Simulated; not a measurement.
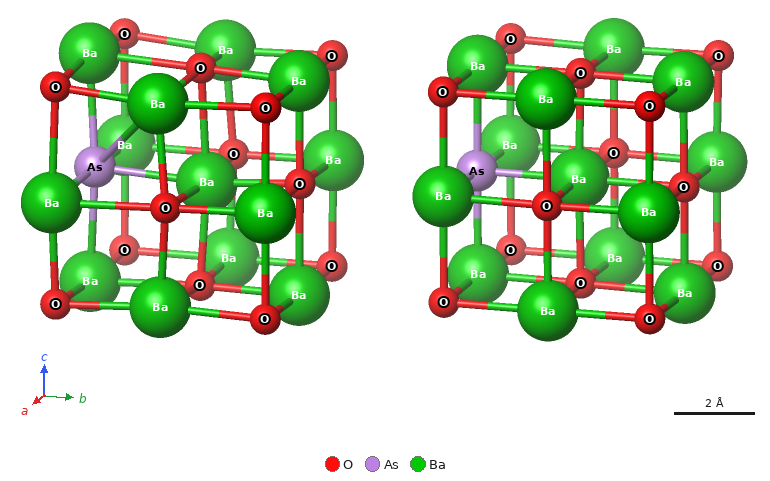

Two geometries of a defect cell of composition O31AsBa32 (cell charge −1), drawn at one scale. One is the start of a relaxation, the other its converged end. The picture is a ball-and-stick view of the atoms within 5.0 Å of the atom that moves most (axes of the cell of the calculation (origin shifted)), seen slightly off an axis.

Theory: DFT, PBEsol, PAW, plane waves. (plane-wave cutoff 420 eV; k-point mesh 1 × 1 × 1; mesh shifted by (0.25, 0.25, 0.25); no spin polarisation; atoms relaxed in a fixed cell; force threshold 0.03 eV/Å; at most 80 steps)

**Which of the two is the end point?**

The left one is the relaxed one. The atoms of the start lie slightly off their symmetric places, so part of the fall in energy undoes that. A Ba atom moves most: 0.35 Å along [−1 3 −1]. Largest moves by element: Ba 0.35 Å, As 0.24 Å, O 0.22 Å. The cell stays as it was. Some distances before and after: As–Ba 4.771 → 4.256 Å, As–Ba 2.698 → 3.058 Å, Ba–O 2.707 → 2.986 Å, Ba–O 2.733 → 2.993 Å. Among the angles between lasting bonds that change: O–Ba–As 178.3° → 166.7°, O–Ba–O 88.6° → 98.0°, O–Ba–As 91.7° → 82.9°. Over 7 geometry steps the energy falls by 2.584 eV per cell of the calculation. Largest force component: 3.6 eV/Å at the start, 0.013 eV/Å at the end. Cost: 6.2 s on 1 × NVIDIA GB200 with 8 threads of Arm Neoverse-V2, peak memory 2 GiB.

Limits of the set-up: the cell is charged, on a uniform background, and energies carry no finite-size correction.
